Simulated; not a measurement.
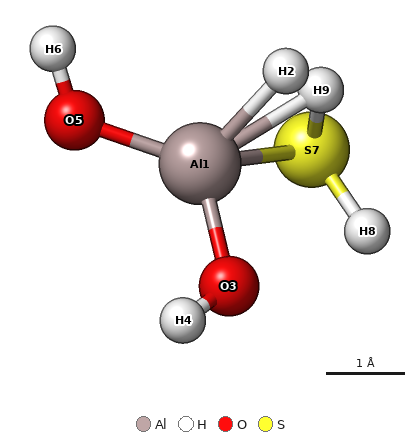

*The starting structure (ball-and-stick view, seen at a tilt; atoms are numbered from 1 in the order of the input). Sticks mark near contacts.*

## Molecular dynamics of AlH5SO2 (part 1 of 3)

The run: molecular dynamics of AlH5SO2. Method and program: RKS PBE-D4/def2-SVP.

It belongs to a series of runs on one base structure; here: dynamics from the highest image of the converged band. Figures and captions count atoms from 1; the log counts them from 0 in places.

Log:
```
Engine: dft, aarch64-unknown-linux-gnu
Functional definition: PBE
  parameter kappa = 0.804
  parameter beta = 0.06672455060314922
  exchange = pbe_x(kappa = kappa, mu = beta*pi^2/3)
  correlation = pbe_c(beta = beta)
974 factors; their error is unknown
mean field evaluation 1: about -21576.6299 eV, gradient 8.2e1 eV
mean field evaluation 2: about -21434.3312 eV, gradient 2.2e2 eV
mean field evaluation 4: about -21587.2993 eV, gradient 2.1e1 eV
mean field evaluation 8: about -21588.6609 eV, gradient 2.9e-1 eV
mean field evaluation 16: about -21588.6162 eV, gradient 3.2e-4 eV
mean field -21588.61619472 eV, -793.3670118665 hartree, gradient 5.0e-5 eV, S^2 0.000000; 0 other end points of the search recorded, 0 dependent functions left out
the calculation of the forces begins
reference -21588.61623290 eV, -793.3670132695 hartree; 25, 25 occupied and 64, 64 virtual orbitals, 974 factors
md step     0: t =     0.00 fs  T =   100.0 K  F+E_penalty+E_count = -21588.78906630 eV  E_kin = 0.090482 eV  conserved = -21588.69858430 eV  (27 SCF iters)
these checks for a lower state are left out or cut short: starts, cluster_reference, orbital_swaps, neighbouring_geometries, increment
974 factors; their error is unknown
mean field -21588.61505446 eV, -793.3669699625 hartree, gradient 2.6e-5 eV, S^2 0.000000; 0 other end points of the search recorded, 0 dependent functions left out
the calculation of the forces begins
reference -21588.61509267 eV, -793.3669713667 hartree; 25, 25 occupied and 64, 64 virtual orbitals, 974 factors
md step     1: t =     0.50 fs  T =    98.8 K  F+E_penalty+E_count = -21588.78795254 eV  E_kin = 0.089380 eV  conserved = -21588.69857267 eV  (30 SCF iters)
[... from here on the SCF iterations and repeated set-up lines of each step are left out, up to the last step ...]
md step     2: t =     1.00 fs  T =    95.5 K  F+E_penalty+E_count = -21588.78498163 eV  E_kin = 0.086440 eV  conserved = -21588.69854139 eV  (30 SCF iters)
md step     3: t =     1.50 fs  T =    90.8 K  F+E_penalty+E_count = -21588.78064676 eV  E_kin = 0.082148 eV  conserved = -21588.69849886 eV  (30 SCF iters)
md step     4: t =     2.00 fs  T =    85.3 K  F+E_penalty+E_count = -21588.77562085 eV  E_kin = 0.077166 eV  conserved = -21588.69845505 eV  (30 SCF iters)
md step     5: t =     2.50 fs  T =    79.8 K  F+E_penalty+E_count = -21588.77059894 eV  E_kin = 0.072180 eV  conserved = -21588.69841872 eV  (30 SCF iters)
md step     6: t =     3.00 fs  T =    74.9 K  F+E_penalty+E_count = -21588.76616098 eV  E_kin = 0.067766 eV  conserved = -21588.69839464 eV  (30 SCF iters)
md step     7: t =     3.50 fs  T =    71.1 K  F+E_penalty+E_count = -21588.76269214 eV  E_kin = 0.064308 eV  conserved = -21588.69838368 eV  (31 SCF iters)
md step     8: t =     4.00 fs  T =    68.5 K  F+E_penalty+E_count = -21588.76036917 eV  E_kin = 0.061986 eV  conserved = -21588.69838320 eV  (30 SCF iters)
md step     9: t =     4.50 fs  T =    67.2 K  F+E_penalty+E_count = -21588.75920174 eV  E_kin = 0.060813 eV  conserved = -21588.69838892 eV  (31 SCF iters)
md step    10: t =     5.00 fs  T =    67.1 K  F+E_penalty+E_count = -21588.75909903 eV  E_kin = 0.060702 eV  conserved = -21588.69839715 eV  (31 SCF iters)
md step    11: t =     5.50 fs  T =    68.0 K  F+E_penalty+E_count = -21588.75992860 eV  E_kin = 0.061523 eV  conserved = -21588.69840606 eV  (30 SCF iters)
md step    12: t =     6.00 fs  T =    69.8 K  F+E_penalty+E_count = -21588.76154658 eV  E_kin = 0.063131 eV  conserved = -21588.69841569 eV  (29 SCF iters)
md step    13: t =     6.50 fs  T =    72.2 K  F+E_penalty+E_count = -21588.76379935 eV  E_kin = 0.065373 eV  conserved = -21588.69842662 eV  (31 SCF iters)
md step    14: t =     7.00 fs  T =    75.2 K  F+E_penalty+E_count = -21588.76651618 eV  E_kin = 0.068078 eV  conserved = -21588.69843835 eV  (31 SCF iters)
md step    15: t =     7.50 fs  T =    78.5 K  F+E_penalty+E_count = -21588.76951699 eV  E_kin = 0.071068 eV  conserved = -21588.69844886 eV  (31 SCF iters)
md step    16: t =     8.00 fs  T =    82.0 K  F+E_penalty+E_count = -21588.77264370 eV  E_kin = 0.074188 eV  conserved = -21588.69845531 eV  (31 SCF iters)
md step    17: t =     8.50 fs  T =    85.5 K  F+E_penalty+E_count = -21588.77580213 eV  E_kin = 0.077346 eV  conserved = -21588.69845612 eV  (28 SCF iters)
md step    18: t =     9.00 fs  T =    89.0 K  F+E_penalty+E_count = -21588.77898488 eV  E_kin = 0.080532 eV  conserved = -21588.69845243 eV  (29 SCF iters)
md step    19: t =     9.50 fs  T =    92.6 K  F+E_penalty+E_count = -21588.78225336 eV  E_kin = 0.083805 eV  conserved = -21588.69844797 eV  (31 SCF iters)
md step    20: t =    10.00 fs  T =    96.4 K  F+E_penalty+E_count = -21588.78568047 eV  E_kin = 0.087233 eV  conserved = -21588.69844718 eV  (29 SCF iters)
md step    21: t =    10.50 fs  T =   100.4 K  F+E_penalty+E_count = -21588.78928138 eV  E_kin = 0.090828 eV  conserved = -21588.69845298 eV  (28 SCF iters)
md step    22: t =    11.00 fs  T =   104.4 K  F+E_penalty+E_count = -21588.79296927 eV  E_kin = 0.094505 eV  conserved = -21588.69846466 eV  (30 SCF iters)
md step    23: t =    11.50 fs  T =   108.4 K  F+E_penalty+E_count = -21588.79656482 eV  E_kin = 0.098087 eV  conserved = -21588.69847810 eV  (29 SCF iters)
md step    24: t =    12.00 fs  T =   112.0 K  F+E_penalty+E_count = -21588.79986205 eV  E_kin = 0.101376 eV  conserved = -21588.69848626 eV  (29 SCF iters)
md step    25: t =    12.50 fs  T =   115.2 K  F+E_penalty+E_count = -21588.80273297 eV  E_kin = 0.104250 eV  conserved = -21588.69848311 eV  (29 SCF iters)
md step    26: t =    13.00 fs  T =   118.0 K  F+E_penalty+E_count = -21588.80522775 eV  E_kin = 0.106763 eV  conserved = -21588.69846439 eV  (29 SCF iters)
md step    27: t =    13.50 fs  T =   120.7 K  F+E_penalty+E_count = -21588.80763572 eV  E_kin = 0.109204 eV  conserved = -21588.69843175 eV  (30 SCF iters)
md step    28: t =    14.00 fs  T =   123.9 K  F+E_penalty+E_count = -21588.81046760 eV  E_kin = 0.112076 eV  conserved = -21588.69839122 eV  (30 SCF iters)
md step    29: t =    14.50 fs  T =   128.2 K  F+E_penalty+E_count = -21588.81435729 eV  E_kin = 0.116004 eV  conserved = -21588.69835365 eV  (30 SCF iters)
md step    30: t =    15.00 fs  T =   134.4 K  F+E_penalty+E_count = -21588.81989712 eV  E_kin = 0.121567 eV  conserved = -21588.69833049 eV  (30 SCF iters)
md step    31: t =    15.50 fs  T =   142.7 K  F+E_penalty+E_count = -21588.82745884 eV  E_kin = 0.129128 eV  conserved = -21588.69833105 eV  (31 SCF iters)
md step    32: t =    16.00 fs  T =   153.3 K  F+E_penalty+E_count = -21588.83705448 eV  E_kin = 0.138696 eV  conserved = -21588.69835843 eV  (30 SCF iters)
md step    33: t =    16.50 fs  T =   165.6 K  F+E_penalty+E_count = -21588.84828731 eV  E_kin = 0.149878 eV  conserved = -21588.69840909 eV  (30 SCF iters)
md step    34: t =    17.00 fs  T =   179.0 K  F+E_penalty+E_count = -21588.86040716 eV  E_kin = 0.161933 eV  conserved = -21588.69847443 eV  (29 SCF iters)
md step    35: t =    17.50 fs  T =   192.2 K  F+E_penalty+E_count = -21588.87245037 eV  E_kin = 0.173908 eV  conserved = -21588.69854218 eV  (29 SCF iters)
md step    36: t =    18.00 fs  T =   204.3 K  F+E_penalty+E_count = -21588.88342943 eV  E_kin = 0.184830 eV  conserved = -21588.69859970 eV  (28 SCF iters)
md step    37: t =    18.50 fs  T =   214.3 K  F+E_penalty+E_count = -21588.89252921 eV  E_kin = 0.193894 eV  conserved = -21588.69863563 eV  (29 SCF iters)
md step    38: t =    19.00 fs  T =   221.7 K  F+E_penalty+E_count = -21588.89928007 eV  E_kin = 0.200639 eV  conserved = -21588.69864145 eV  (29 SCF iters)
md step    39: t =    19.50 fs  T =   226.6 K  F+E_penalty+E_count = -21588.90368254 eV  E_kin = 0.205070 eV  conserved = -21588.69861304 eV  (29 SCF iters)
md step    40: t =    20.00 fs  T =   229.6 K  F+E_penalty+E_count = -21588.90625788 eV  E_kin = 0.207704 eV  conserved = -21588.69855352 eV  (29 SCF iters)
md step    41: t =    20.50 fs  T =   231.6 K  F+E_penalty+E_count = -21588.90799139 eV  E_kin = 0.209517 eV  conserved = -21588.69847389 eV  (29 SCF iters, 3 dispersion substeps)
md step    42: t =    21.00 fs  T =   234.0 K  F+E_penalty+E_count = -21588.91015203 eV  E_kin = 0.211759 eV  conserved = -21588.69839339 eV  (29 SCF iters, 3 dispersion substeps)
md step    43: t =    21.50 fs  T =   238.4 K  F+E_penalty+E_count = -21588.91399937 eV  E_kin = 0.215665 eV  conserved = -21588.69833407 eV  (29 SCF iters, 3 dispersion substeps)
md step    44: t =    22.00 fs  T =   245.5 K  F+E_penalty+E_count = -21588.92044889 eV  E_kin = 0.222134 eV  conserved = -21588.69831444 eV  (29 SCF iters, 3 dispersion substeps)
md step    45: t =    22.50 fs  T =   255.8 K  F+E_penalty+E_count = -21588.92979806 eV  E_kin = 0.231456 eV  conserved = -21588.69834216 eV  (29 SCF iters, 3 dispersion substeps)
md step    46: t =    23.00 fs  T =   268.8 K  F+E_penalty+E_count = -21588.94161545 eV  E_kin = 0.243204 eV  conserved = -21588.69841122 eV  (29 SCF iters, 3 dispersion substeps)
md step    47: t =    23.50 fs  T =   283.3 K  F+E_penalty+E_count = -21588.95483667 eV  E_kin = 0.256333 eV  conserved = -21588.69850385 eV  (29 SCF iters, 3 dispersion substeps)
md step    48: t =    24.00 fs  T =   297.8 K  F+E_penalty+E_count = -21588.96803597 eV  E_kin = 0.269439 eV  conserved = -21588.69859680 eV  (29 SCF iters, 3 dispersion substeps)
md step    49: t =    24.50 fs  T =   310.7 K  F+E_penalty+E_count = -21588.97978337 eV  E_kin = 0.281115 eV  conserved = -21588.69866820 eV  (29 SCF iters, 3 dispersion substeps)
md step    50: t =    25.00 fs  T =   320.8 K  F+E_penalty+E_count = -21588.98898415 eV  E_kin = 0.290281 eV  conserved = -21588.69870277 eV  (29 SCF iters, 3 dispersion substeps)
md step    51: t =    25.50 fs  T =   327.6 K  F+E_penalty+E_count = -21588.99511997 eV  E_kin = 0.296426 eV  conserved = -21588.69869442 eV  (29 SCF iters, 3 dispersion substeps)
md step    52: t =    26.00 fs  T =   331.2 K  F+E_penalty+E_count = -21588.99834818 eV  E_kin = 0.299702 eV  conserved = -21588.69864655 eV  (29 SCF iters, 3 dispersion substeps)
md step    53: t =    26.50 fs  T =   332.5 K  F+E_penalty+E_count = -21588.99945221 eV  E_kin = 0.300882 eV  conserved = -21588.69857066 eV  (29 SCF iters, 3 dispersion substeps)
md step    54: t =    27.00 fs  T =   332.9 K  F+E_penalty+E_count = -21588.99966315 eV  E_kin = 0.301180 eV  conserved = -21588.69848330 eV  (29 SCF iters, 3 dispersion substeps)
md step    55: t =    27.50 fs  T =   333.8 K  F+E_penalty+E_count = -21589.00039656 eV  E_kin = 0.301994 eV  conserved = -21588.69840300 eV  (29 SCF iters, 3 dispersion substeps)
md step    56: t =    28.00 fs  T =   336.7 K  F+E_penalty+E_count = -21589.00295836 eV  E_kin = 0.304612 eV  conserved = -21588.69834617 eV  (28 SCF iters, 3 dispersion substeps)
md step    57: t =    28.50 fs  T =   342.6 K  F+E_penalty+E_count = -21589.00827963 eV  E_kin = 0.309955 eV  conserved = -21588.69832443 eV  (29 SCF iters, 3 dispersion substeps)
md step    58: t =    29.00 fs  T =   351.9 K  F+E_penalty+E_count = -21589.01672872 eV  E_kin = 0.318386 eV  conserved = -21588.69834240 eV  (28 SCF iters, 3 dispersion substeps)
md step    59: t =    29.50 fs  T =   364.3 K  F+E_penalty+E_count = -21589.02803385 eV  E_kin = 0.329637 eV  conserved = -21588.69839715 eV  (28 SCF iters, 3 dispersion substeps)
md step    60: t =    30.00 fs  T =   378.9 K  F+E_penalty+E_count = -21589.04132783 eV  E_kin = 0.342849 eV  conserved = -21588.69847903 eV  (28 SCF iters, 3 dispersion substeps)
md step    61: t =    30.50 fs  T =   394.3 K  F+E_penalty+E_count = -21589.05530441 eV  E_kin = 0.356732 eV  conserved = -21588.69857275 eV  (29 SCF iters, 3 dispersion substeps)
md step    62: t =    31.00 fs  T =   408.7 K  F+E_penalty+E_count = -21589.06846109 eV  E_kin = 0.369801 eV  conserved = -21588.69866017 eV  (29 SCF iters, 3 dispersion substeps)
md step    63: t =    31.50 fs  T =   420.7 K  F+E_penalty+E_count = -21589.07938840 eV  E_kin = 0.380666 eV  conserved = -21588.69872275 eV  (29 SCF iters, 3 dispersion substeps)
md step    64: t =    32.00 fs  T =   429.2 K  F+E_penalty+E_count = -21589.08706112 eV  E_kin = 0.388316 eV  conserved = -21588.69874501 eV  (28 SCF iters, 3 dispersion substeps)
md step    65: t =    32.50 fs  T =   433.6 K  F+E_penalty+E_count = -21589.09107916 eV  E_kin = 0.392361 eV  conserved = -21588.69871810 eV  (28 SCF iters, 3 dispersion substeps)
md step    66: t =    33.00 fs  T =   434.5 K  F+E_penalty+E_count = -21589.09180089 eV  E_kin = 0.393157 eV  conserved = -21588.69864384 eV  (27 SCF iters, 3 dispersion substeps)
md step    67: t =    33.50 fs  T =   433.0 K  F+E_penalty+E_count = -21589.09031084 eV  E_kin = 0.391773 eV  conserved = -21588.69853753 eV  (28 SCF iters, 3 dispersion substeps)
md step    68: t =    34.00 fs  T =   430.8 K  F+E_penalty+E_count = -21589.08818476 eV  E_kin = 0.389759 eV  conserved = -21588.69842626 eV  (28 SCF iters, 3 dispersion substeps)
md step    69: t =    34.50 fs  T =   429.6 K  F+E_penalty+E_count = -21589.08707517 eV  E_kin = 0.388732 eV  conserved = -21588.69834327 eV  (27 SCF iters, 3 dispersion substeps)
md step    70: t =    35.00 fs  T =   430.9 K  F+E_penalty+E_count = -21589.08821692 eV  E_kin = 0.389901 eV  conserved = -21588.69831566 eV  (29 SCF iters, 3 dispersion substeps)
md step    71: t =    35.50 fs  T =   435.1 K  F+E_penalty+E_count = -21589.09202482 eV  E_kin = 0.393671 eV  conserved = -21588.69835351 eV  (29 SCF iters, 3 dispersion substeps)
md step    72: t =    36.00 fs  T =   441.5 K  F+E_penalty+E_count = -21589.09794415 eV  E_kin = 0.399499 eV  conserved = -21588.69844540 eV  (29 SCF iters, 3 dispersion substeps)
md step    73: t =    36.50 fs  T =   448.8 K  F+E_penalty+E_count = -21589.10461952 eV  E_kin = 0.406056 eV  conserved = -21588.69856310 eV  (29 SCF iters, 3 dispersion substeps)
md step    74: t =    37.00 fs  T =   454.9 K  F+E_penalty+E_count = -21589.11031205 eV  E_kin = 0.411638 eV  conserved = -21588.69867366 eV  (29 SCF iters, 3 dispersion substeps)
md step    75: t =    37.50 fs  T =   458.3 K  F+E_penalty+E_count = -21589.11339770 eV  E_kin = 0.414648 eV  conserved = -21588.69874964 eV  (27 SCF iters, 3 dispersion substeps)
md step    76: t =    38.00 fs  T =   457.6 K  F+E_penalty+E_count = -21589.11278303 eV  E_kin = 0.414007 eV  conserved = -21588.69877617 eV  (28 SCF iters, 3 dispersion substeps)
md step    77: t =    38.50 fs  T =   452.4 K  F+E_penalty+E_count = -21589.10813663 eV  E_kin = 0.409385 eV  conserved = -21588.69875153 eV  (28 SCF iters, 3 dispersion substeps)
md step    78: t =    39.00 fs  T =   443.4 K  F+E_penalty+E_count = -21589.09992074 eV  E_kin = 0.401236 eV  conserved = -21588.69868428 eV  (28 SCF iters, 3 dispersion substeps)
md step    79: t =    39.50 fs  T =   431.8 K  F+E_penalty+E_count = -21589.08926190 eV  E_kin = 0.390672 eV  conserved = -21588.69858957 eV  (27 SCF iters, 3 dispersion substeps)
md step    80: t =    40.00 fs  T =   419.1 K  F+E_penalty+E_count = -21589.07771542 eV  E_kin = 0.379230 eV  conserved = -21588.69848559 eV  (28 SCF iters, 3 dispersion substeps)
md step    81: t =    40.50 fs  T =   407.4 K  F+E_penalty+E_count = -21589.06697447 eV  E_kin = 0.368583 eV  conserved = -21588.69839106 eV  (27 SCF iters, 3 dispersion substeps)
md step    82: t =    41.00 fs  T =   398.1 K  F+E_penalty+E_count = -21589.05856664 eV  E_kin = 0.360243 eV  conserved = -21588.69832349 eV  (27 SCF iters, 3 dispersion substeps)
md step    83: t =    41.50 fs  T =   392.7 K  F+E_penalty+E_count = -21589.05357776 eV  E_kin = 0.355282 eV  conserved = -21588.69829537 eV  (28 SCF iters, 3 dispersion substeps)
md step    84: t =    42.00 fs  T =   391.4 K  F+E_penalty+E_count = -21589.05245119 eV  E_kin = 0.354139 eV  conserved = -21588.69831228 eV  (28 SCF iters, 3 dispersion substeps)
md step    85: t =    42.50 fs  T =   394.0 K  F+E_penalty+E_count = -21589.05489974 eV  E_kin = 0.356528 eV  conserved = -21588.69837142 eV  (28 SCF iters, 3 dispersion substeps)
md step    86: t =    43.00 fs  T =   399.5 K  F+E_penalty+E_count = -21589.05995270 eV  E_kin = 0.361491 eV  conserved = -21588.69846207 eV  (27 SCF iters, 3 dispersion substeps)
md step    87: t =    43.50 fs  T =   406.2 K  F+E_penalty+E_count = -21589.06613162 eV  E_kin = 0.367564 eV  conserved = -21588.69856724 eV  (29 SCF iters, 3 dispersion substeps)
md step    88: t =    44.00 fs  T =   412.3 K  F+E_penalty+E_count = -21589.07172622 eV  E_kin = 0.373060 eV  conserved = -21588.69866633 eV  (29 SCF iters, 3 dispersion substeps)
md step    89: t =    44.50 fs  T =   416.0 K  F+E_penalty+E_count = -21589.07512722 eV  E_kin = 0.376389 eV  conserved = -21588.69873800 eV  (29 SCF iters, 3 dispersion substeps)
md step    90: t =    45.00 fs  T =   416.0 K  F+E_penalty+E_count = -21589.07516604 eV  E_kin = 0.376402 eV  conserved = -21588.69876387 eV  (28 SCF iters, 3 dispersion substeps)
md step    91: t =    45.50 fs  T =   411.9 K  F+E_penalty+E_count = -21589.07140133 eV  E_kin = 0.372668 eV  conserved = -21588.69873325 eV  (27 SCF iters, 3 dispersion substeps)
md step    92: t =    46.00 fs  T =   404.1 K  F+E_penalty+E_count = -21589.06427898 eV  E_kin = 0.365631 eV  conserved = -21588.69864816 eV  (27 SCF iters, 3 dispersion substeps)
md step    93: t =    46.50 fs  T =   394.1 K  F+E_penalty+E_count = -21589.05508950 eV  E_kin = 0.356562 eV  conserved = -21588.69852733 eV  (29 SCF iters, 3 dispersion substeps)
md step    94: t =    47.00 fs  T =   383.8 K  F+E_penalty+E_count = -21589.04567553 eV  E_kin = 0.347273 eV  conserved = -21588.69840290 eV  (27 SCF iters, 3 dispersion substeps)
md step    95: t =    47.50 fs  T =   375.3 K  F+E_penalty+E_count = -21589.03793140 eV  E_kin = 0.339619 eV  conserved = -21588.69831236 eV  (28 SCF iters, 3 dispersion substeps)
md step    96: t =    48.00 fs  T =   370.2 K  F+E_penalty+E_count = -21589.03323405 eV  E_kin = 0.334950 eV  conserved = -21588.69828371 eV  (28 SCF iters, 3 dispersion substeps)
md step    97: t =    48.50 fs  T =   368.8 K  F+E_penalty+E_count = -21589.03201880 eV  E_kin = 0.333695 eV  conserved = -21588.69832387 eV  (28 SCF iters, 3 dispersion substeps)
md step    98: t =    49.00 fs  T =   370.5 K  F+E_penalty+E_count = -21589.03367240 eV  E_kin = 0.335256 eV  conserved = -21588.69841609 eV  (27 SCF iters, 3 dispersion substeps)
md step    99: t =    49.50 fs  T =   373.8 K  F+E_penalty+E_count = -21589.03678077 eV  E_kin = 0.338252 eV  conserved = -21588.69852837 eV  (27 SCF iters, 3 dispersion substeps)
md step   100: t =    50.00 fs  T =   376.9 K  F+E_penalty+E_count = -21589.03961084 eV  E_kin = 0.340984 eV  conserved = -21588.69862668 eV  (27 SCF iters, 3 dispersion substeps)
md step   101: t =    50.50 fs  T =   377.9 K  F+E_penalty+E_count = -21589.04062829 eV  E_kin = 0.341941 eV  conserved = -21588.69868719 eV  (27 SCF iters, 3 dispersion substeps)
md step   102: t =    51.00 fs  T =   376.0 K  F+E_penalty+E_count = -21589.03887755 eV  E_kin = 0.340178 eV  conserved = -21588.69869928 eV  (27 SCF iters, 3 dispersion substeps)
md step   103: t =    51.50 fs  T =   370.8 K  F+E_penalty+E_count = -21589.03415470 eV  E_kin = 0.335489 eV  conserved = -21588.69866552 eV  (27 SCF iters, 3 dispersion substeps)
md step   104: t =    52.00 fs  T =   362.9 K  F+E_penalty+E_count = -21589.02698100 eV  E_kin = 0.328384 eV  conserved = -21588.69859691 eV  (27 SCF iters, 3 dispersion substeps)
md step   105: t =    52.50 fs  T =   353.6 K  F+E_penalty+E_count = -21589.01843701 eV  E_kin = 0.319928 eV  conserved = -21588.69850934 eV  (28 SCF iters, 3 dispersion substeps)
md step   106: t =    53.00 fs  T =   344.3 K  F+E_penalty+E_count = -21589.00991421 eV  E_kin = 0.311494 eV  conserved = -21588.69842049 eV  (27 SCF iters, 3 dispersion substeps)
md step   107: t =    53.50 fs  T =   336.5 K  F+E_penalty+E_count = -21589.00283250 eV  E_kin = 0.304485 eV  conserved = -21588.69834757 eV  (28 SCF iters, 3 dispersion substeps)
md step   108: t =    54.00 fs  T =   331.6 K  F+E_penalty+E_count = -21588.99836152 eV  E_kin = 0.300057 eV  conserved = -21588.69830501 eV  (28 SCF iters, 3 dispersion substeps)
md step   109: t =    54.50 fs  T =   330.3 K  F+E_penalty+E_count = -21588.99718427 eV  E_kin = 0.298881 eV  conserved = -21588.69830278 eV  (29 SCF iters, 3 dispersion substeps)
md step   110: t =    55.00 fs  T =   332.7 K  F+E_penalty+E_count = -21588.99933748 eV  E_kin = 0.300993 eV  conserved = -21588.69834402 eV  (29 SCF iters, 3 dispersion substeps)
md step   111: t =    55.50 fs  T =   337.9 K  F+E_penalty+E_count = -21589.00416245 eV  E_kin = 0.305739 eV  conserved = -21588.69842383 eV  (29 SCF iters, 3 dispersion substeps)
```

Time and hardware: the PBE-D4/def2-SVP dynamics run behind this (9 atoms in its input) took 3.8 min of wall time on 2 threads of Arm Neoverse V2, with a peak memory of 0.12 GiB. Launch command: `dft run input.yaml --threads 2 --pin off --max-ram 3072MiB --backend cpu --events-out ev --progress --plain --runs-dir out`. The host was shared, and the program was a development build.
